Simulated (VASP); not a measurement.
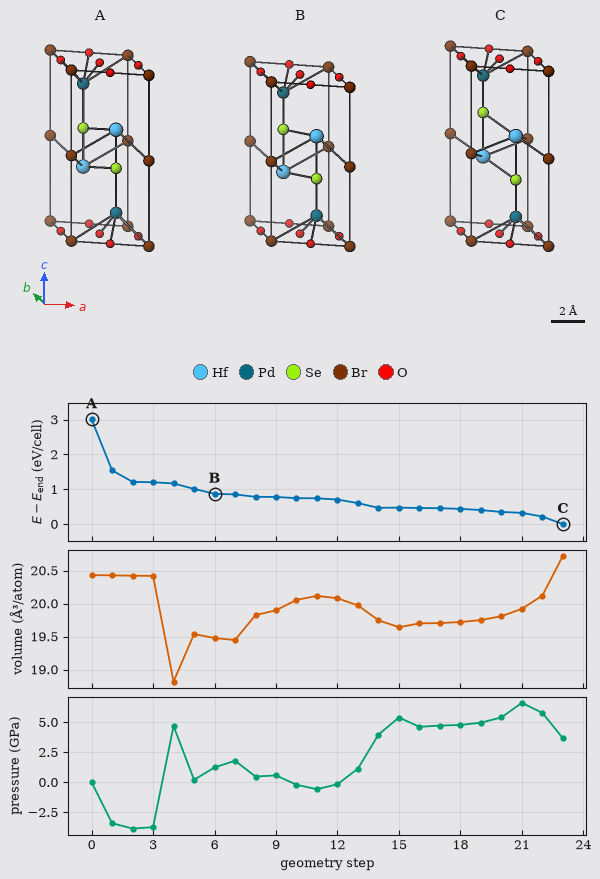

Frames of a relaxation of solid Hf2Pd2Se2Br2O3 (a generated structure, set up in P-3m1), marked on the history of the run. Style: ball-and-stick. Shown: the cell of the calculation, slightly off an axis.

The run lets cell and atoms move.

The calculation used VASP, Kohn-Sham DFT of a periodic cell, PBE, VASP PAW PBE potentials, recommended.

The input:
```
SYSTEM = Hf2Pd2Se2Br2O3
ALGO = Fast
EDIFF = 1E-4
EDIFFG = -0.08
ENCUT = 520
GGA = PE
IBRION = 2
ISIF = 3
ISMEAR = 0
LASPH = .True.
LCHARG = .False.
LREAL = Auto
LWAVE = .False.
NELM = 60
NSW = 24
PREC = Normal
SIGMA = 0.15
```

Launched with:
```bash
cat potpaw_PBE.64/Hf_pv/POTCAR potpaw_PBE.64/Pd/POTCAR potpaw_PBE.64/Se/POTCAR potpaw_PBE.64/Br/POTCAR potpaw_PBE.64/O/POTCAR > POTCAR
mpirun -np 4 vasp_std > vasp.out
```

### What happens along the run?

The relaxation stopped without meeting its thresholds, so the last structure isn't shown to be converged. The energy falls by 3.007 eV per cell of the calculation in 23 geometry steps. The largest force component goes from 4.4 to 1.7 eV/Å. Pressure: 0.01 GPa at the start and 3.67 GPa at the end. The largest moves relative to the cell, 0.83 Å, are those of Se atoms. Largest moves by element: Se 0.83 Å, Hf 0.55 Å, Pd 0.29 Å. Br and O stay in place. The drawn cell changes as follows: a = b 4.898 → 4.876 Å (−0.4 %), c 10.818 → 11.070 Å (+2.3 %); the volume changes by +1.4 %. Some distances before and after: Hf–Hf 4.023 → 3.357 Å, Pd–Se 2.816 → 2.341 Å, Br–Se 3.001 → 3.376 Å, Hf–Se 2.437 → 2.778 Å. Among the angles between lasting bonds that change: Hf–Se–Hf 98.5° → 71.4°, Hf–Se–Pd 81.5° → 108.6°, Hf–Br–Hf 78.8° → 69.1°. The space group stays P-3m1 (No. 164). It ran on 4 threads of Intel(R) Xeon(R) Platinum 8259CL CPU @ 2.50GHz (Skylake/Cascade Lake), on a shared host. From step 0 to 6: Se atoms move most (0.35 Å), volume −4.7 %, energy −2.137 eV per cell of the calculation. From step 6 to 23: Hf atoms move most (0.63 Å), volume +6.4 %, energy −0.869 eV per cell of the calculation.

| step | E − E(0), meV/atom | largest force component, eV/Å | pressure, GPa | volume, Å³/atom |
| --- | --- | --- | --- | --- |
| 0 | 0.00 | 4.4198 | 0.01 | 20.430 |
| 1 | -133.12 | 1.7243 | -3.41 | 20.427 |
| 2 | -163.19 | 0.7423 | -3.85 | 20.421 |
| 3 | -164.17 | 0.8267 | -3.74 | 20.419 |
| 4 | -167.23 | 1.9014 | 4.68 | 18.818 |
| 5 | -181.55 | 0.8850 | 0.20 | 19.538 |
| 6 | -194.30 | 0.6962 | 1.23 | 19.477 |
| 7 | -195.87 | 0.6064 | 1.79 | 19.447 |
| 8 | -202.24 | 0.7560 | 0.48 | 19.825 |
| 9 | -202.50 | 0.8175 | 0.57 | 19.898 |
| 10 | -205.73 | 0.4049 | -0.21 | 20.055 |
| 11 | -206.05 | 0.4850 | -0.58 | 20.116 |
| 12 | -209.29 | 0.5684 | -0.17 | 20.080 |
| 13 | -218.60 | 0.8113 | 1.14 | 19.971 |
| 14 | -230.95 | 1.0978 | 3.97 | 19.747 |
| 15 | -230.37 | 1.4628 | 5.39 | 19.641 |
| 16 | -231.42 | 1.2372 | 4.61 | 19.699 |
| 17 | -231.99 | 1.2692 | 4.72 | 19.704 |
| 18 | -233.64 | 1.2996 | 4.77 | 19.720 |
| 19 | -236.69 | 1.3553 | 4.96 | 19.750 |
| 20 | -241.74 | 1.5499 | 5.40 | 19.808 |
| 21 | -244.00 | 1.8990 | 6.61 | 19.919 |
| 22 | -253.67 | 1.8375 | 5.78 | 20.120 |
| 23 | -273.33 | 1.6716 | 3.67 | 20.722 |

Timing: the PBE cell relaxation behind this (11 atoms in its input) lasted 4.9 min of wall time on 4 MPI ranks of Intel Xeon Platinum 8259CL (Skylake/Cascade Lake). The machine was shared, so the time is rough.
